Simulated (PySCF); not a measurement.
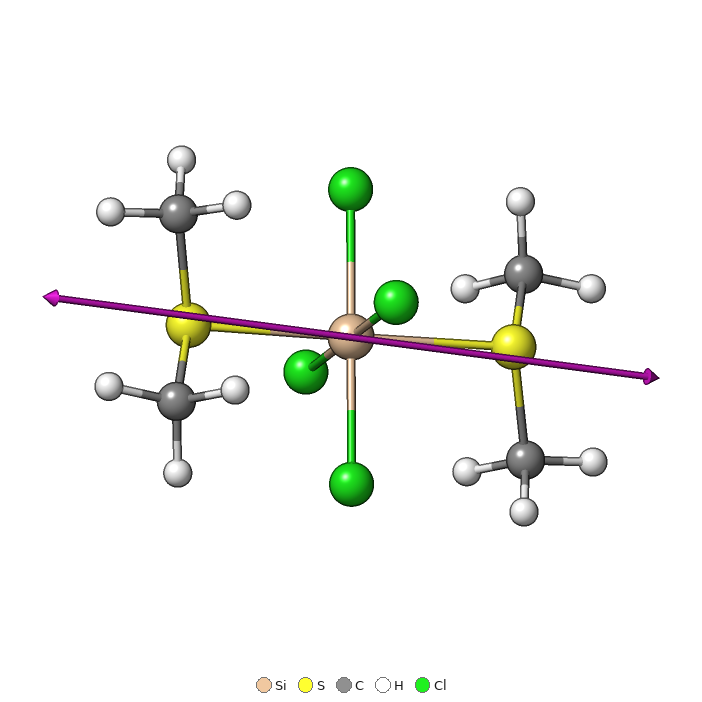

The double arrow shows the direction of the transition dipole to excited singlet state 4 (its length means nothing). The geometry was computed by an optimisation with PBE0-D3(BJ)/def2-SVP. No frequency run is at hand to confirm it as a minimum. Method: TDDFT ωB97X-D/def2-SVPD, vertical, gas phase, core orbitals frozen in the response (PySCF 2.14.0).

**Give its energy, strength and character.**

6.07 eV (204 nm), oscillator strength 0.082, mainly HOMO−4 → LUMO (weight 0.71); transition dipole 1.89 D.

Time and hardware: the TDDFT wB97X-D/def2-SVPD run behind this (23 atoms in its input) took 97 s on 2 threads of Intel Xeon 6975P-C, with a peak memory of 2.5 GiB. The host was shared with other jobs, which can slow a run.
